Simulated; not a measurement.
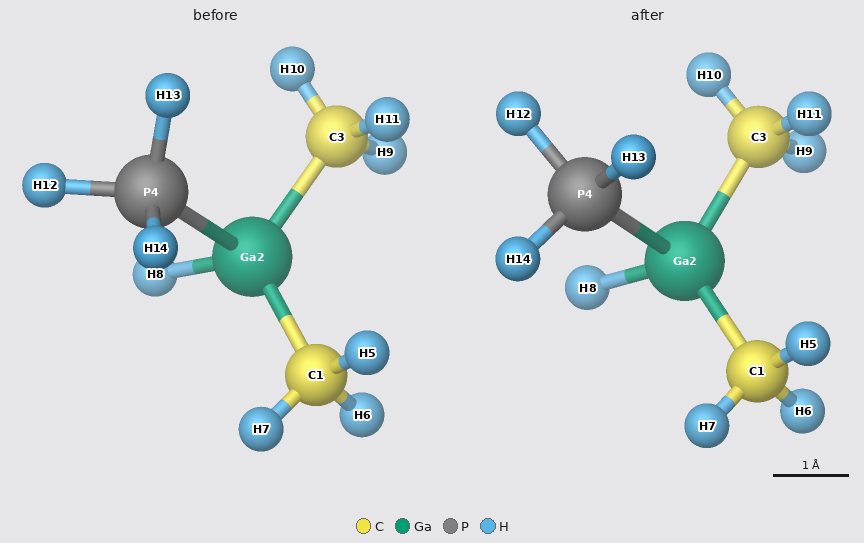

The structure of C₂H₁₀GaP before (left) and after (right) a relaxation, at one scale.

The picture is a ball-and-stick view, seen from a free direction.

The start comes from PBE-D4/def2-SVP.

Theory: RKS PBE0-D4/def2-TZVP.

The input:
```yaml
crystal:
  periodic: [false, false, false]
  atoms:
    - {symbol: C, position_ang: [-1.157715, 1.126497, -1.201848]}
    - {symbol: Ga, position_ang: [-0.297019, 0.619333, 0.534831]}
    - {symbol: C, position_ang: [1.668312, 0.935250, 0.741825]}
    - {symbol: P, position_ang: [-0.283173, -1.989100, 0.177462]}
    - {symbol: H, position_ang: [-0.532258, 0.846326, -2.074152]}
    - {symbol: H, position_ang: [-1.280457, 2.230335, -1.226749]}
    - {symbol: H, position_ang: [-2.164950, 0.681534, -1.329901]}
    - {symbol: H, position_ang: [-1.206207, 0.550554, 1.844806]}
    - {symbol: H, position_ang: [1.830074, 2.020806, 0.914090]}
    - {symbol: H, position_ang: [2.104843, 0.396317, 1.606927]}
    - {symbol: H, position_ang: [2.234185, 0.660283, -0.171732]}
    - {symbol: H, position_ang: [-0.982321, -2.830437, 1.100687]}
    - {symbol: H, position_ang: [0.927510, -2.756637, 0.127349]}
    - {symbol: H, position_ang: [-0.873724, -2.520261, -1.014795]}
basis:
  gaussian: {orbitals: def2-TZVP}
hamiltonian: {xc: pbe0, dispersion: d4}
relax: {f_tol: 0.005, max_steps: 150}
```

Launched with:
```bash
dft run in.yaml --threads 4 --pin off --events-out ev --progress --plain --max-ram 11315MiB
```

### What changed between the two?

The energy falls by 6.92 kJ/mol in 27 accepted moves (32 points after the start). The largest force component goes from 0.62 to 0.00083 eV/Å. The line search rejected the trial steps at points 9, 10, 17, 18, 24 of the run, counted from 0. The forces were under the threshold at step 7 (counted from 0), but the run went on from there. H12 moves most after the best rigid fit: 1.12 Å. Largest moves by element: H 1.12 Å, C 0.15 Å, Ga 0.07 Å, P 0.04 Å. Among the contacts that change: Ga2–P4 2.633 → 2.585 Å, P4–H12 1.431 → 1.411 Å, C1–H5 1.109 → 1.093 Å, C1–Ga2 2.004 → 1.990 Å. Among other motions, groups turn about Ga2–P4 by about 60°.

The PBE0-D4/def2-TZVP relaxation behind this (14 atoms in its input) took 2.4 min on 4 threads of Arm Neoverse V1. The host was shared, and the program was a development build.
